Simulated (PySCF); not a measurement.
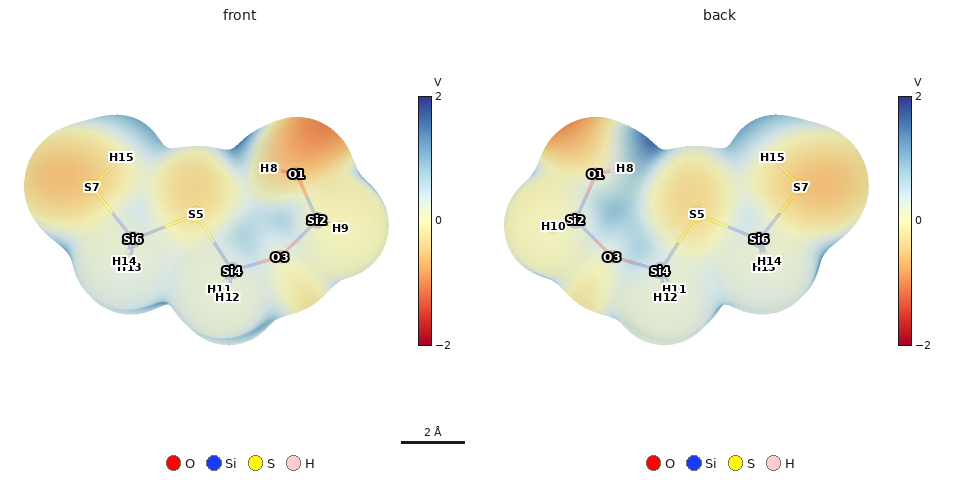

H8O2S2Si3. The electrostatic potential painted on the density surface at 0.001 e/bohr³, seen from the front and from behind; red is negative and blue positive.

Geometry: GFN2-xTB.

All numbers below come from B3LYP/def2-SVPD, SCF density, gas phase in PySCF 2.14.0.

```yaml
atoms:
  - { symbol: O, position_ang: [-2.5049, 0.3712, 1.8085] }
  - { symbol: Si, position_ang: [-3.0086, 0.6671, 0.3065] }
  - { symbol: O, position_ang: [-1.7398, 0.6754, -0.7440] }
  - { symbol: Si, position_ang: [-0.2027, 0.4339, -1.0864] }
  - { symbol: S, position_ang: [0.7066, -0.4356, 0.6634] }
  - { symbol: Si, position_ang: [2.7368, -0.6353, 0.0222] }
  - { symbol: S, position_ang: [3.8330, -1.4043, 1.6857] }
  - { symbol: H, position_ang: [-1.6732, -0.0644, 1.9911] }
  - { symbol: H, position_ang: [-3.5240, 2.0246, 0.2793] }
  - { symbol: H, position_ang: [-3.8646, -0.3940, -0.2061] }
  - { symbol: H, position_ang: [0.4466, 1.7108, -1.3240] }
  - { symbol: H, position_ang: [-0.1096, -0.5436, -2.1560] }
  - { symbol: H, position_ang: [2.8108, -1.5881, -1.0728] }
  - { symbol: H, position_ang: [3.2721, 0.6671, -0.3386] }
  - { symbol: H, position_ang: [2.8172, -1.4766, 2.5307] }
```

Q: Which sites attract a positive test charge, and which a negative one?

A: A positive charge is drawn to the negative regions and a negative charge to the positive ones. The most negative region (about −1.0 V, or −23 kcal/mol for a unit charge) lies over O1, the most positive (about +1.5 V, or +35 kcal/mol for a unit charge) over Si4, Si6 and H8. O1 is a likely acceptor of a hydrogen bond.

Timing: the TDDFT B3LYP/def2-SVPD run behind this (15 atoms in its input) took 1.7 min of wall time on one thread of Arm Neoverse N1, with a peak memory of 0.94 GiB. The host was shared with other jobs.
